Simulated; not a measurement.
**CH4AlF···H2···HF: density, localisation and related maps**

Input file:

```
crystal:
  periodic: [false, false, false]
  atoms:
    - {symbol: Al, position_ang: [-0.441279, -0.596593, -0.331636]}
    - {symbol: C, position_ang: [0.979384, -0.084485, -1.543477]}
    - {symbol: H, position_ang: [-0.829369, -2.048121, 0.140594]}
    - {symbol: H, position_ang: [0.970088, -0.165168, 1.335210]}
    - {symbol: H, position_ang: [-1.737396, 1.065147, 1.582922]}
    - {symbol: F, position_ang: [-1.607116, 0.573192, 0.013186]}
    - {symbol: H, position_ang: [0.362813, 0.059836, 1.729086]}
    - {symbol: F, position_ang: [-1.494784, 1.150519, 2.485544]}
    - {symbol: H, position_ang: [0.665496, -0.230407, -2.582402]}
    - {symbol: H, position_ang: [1.254757, 0.967385, -1.433442]}
    - {symbol: H, position_ang: [1.877305, -0.691504, -1.395685]}
basis:
  gaussian: {orbitals: def2-TZVPP}
hamiltonian: {xc: pbe0, dispersion: d4}
output: {orbitals: {seedname: orbitals}}
```

Command:

```sh
dft run in.yaml --threads 4 --pin off --events-out ev --progress --plain --max-ram 9574MiB
```

The product side of a reaction path; geometry: PBE0-D4/def2-TZVP.

Method: RKS PBE0-D4/def2-TZVPP.

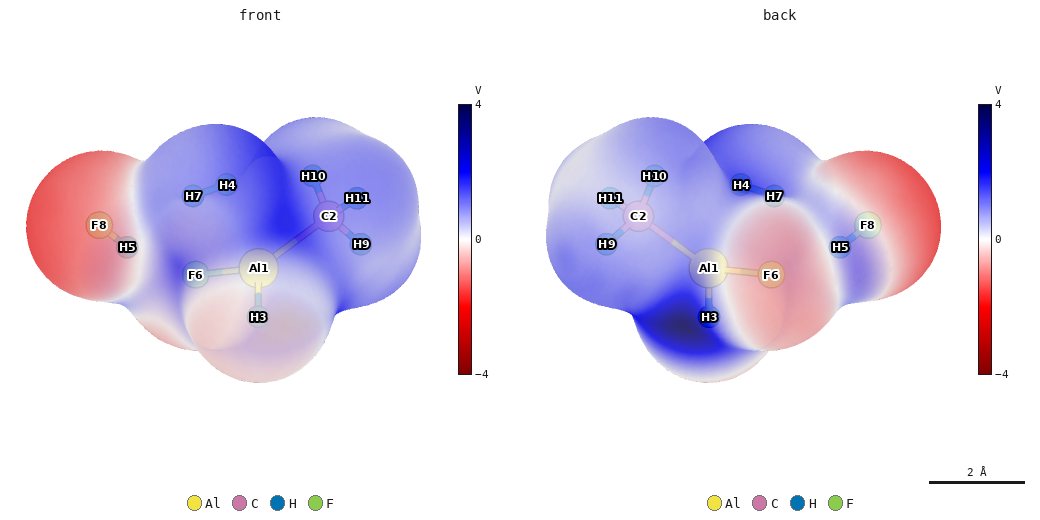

Figure 1. The electrostatic potential painted on the density surface at 0.002 e/bohr³, seen from the front and from behind; the colour scale runs from red (negative) to blue (positive).

Describe the electrostatic potential map.

The most negative region (about −1.4 V) lies over F8, the most positive (about +3.5 V) over Al1.

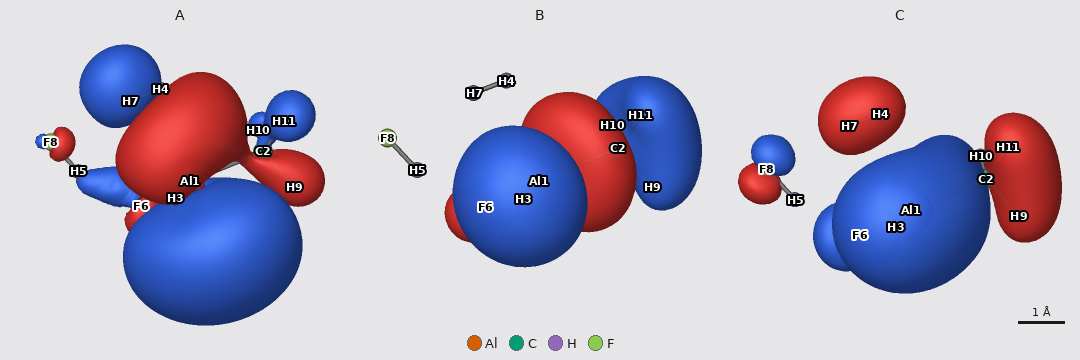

Figure 2. Three frontier orbitals at ±0.06 Å⁻³ᐟ² (red and blue are the two phases), in no order.

Which picture is the HOMO−1, the HOMO and the LUMO?

C is the HOMO−1 (−10.21 eV). Its weight (Hirshfeld) is mainly on Al1 (about 30 %), H3 (about 25 %), C2 (about 20 %) and F6 (about 10 %). B is the HOMO (−8.52 eV). It lies mainly on C2 (about 35 %), Al1 (about 25 %) and H3 (about 25 %). A is the LUMO (−0.44 eV). It lies mainly on Al1 (about 65 %), H3 (about 10 %) and C2 (about 5 %).

What is the HOMO–LUMO gap?

8.08 eV between the orbital energies.

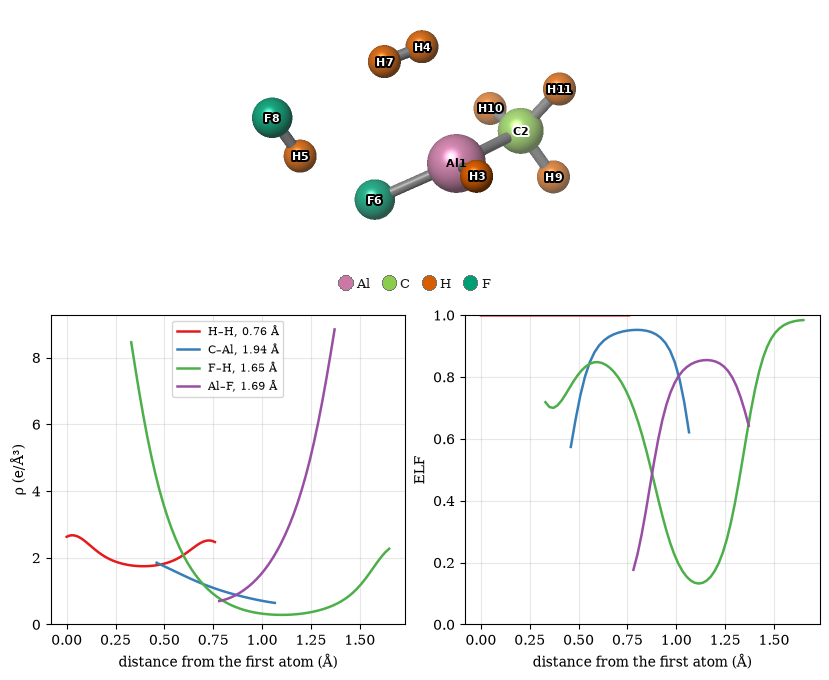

Figure 3. Electron density and ELF along straight lines between neighbouring atoms. The curves leave out the atomic cores. The structure is drawn too.

Compare the contacts.

H–H (0.76 Å): ρ at the midpoint is about 1.7 e/Å³; the ELF peaks at about 1 between the atoms.
C–Al (1.94 Å): the density is about 0.75 e/Å³ at the midpoint; the ELF peaks at about 0.95 between the atoms (a polar covalent bond).
F6···H5 (1.65 Å): the density falls to about 0.29 e/Å³ on the way; the ELF dips to about 0.15 between them (a closed-shell contact with the geometry of a hydrogen bond).
Al–F (1.69 Å): ρ at the midpoint is about 0.82 e/Å³; the ELF peaks at about 0.85 in the valence shell of F, 0.5 Å from its nucleus, and is about 0.35 at the midpoint.

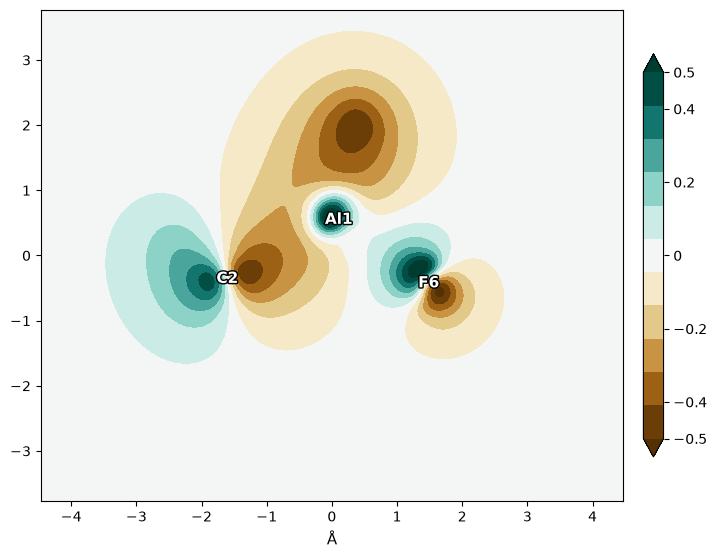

Figure 4. The HOMO−1 on the plane of atoms C2, Al1 and F6 (values in Å⁻³ᐟ²; the overall sign is arbitrary).

Describe this orbital and give its energy.

It lies mainly on Al1 (about 30 %), H3 (about 25 %), C2 (about 20 %) and F6 (about 10 %). Its energy is −10.21 eV.

Time and hardware: the PBE0-D4/def2-TZVPP run behind this (11 atoms in its input) took 7 s of wall time on 4 threads of AMD EPYC. The host was shared, so the time is rough. The program was a development build.
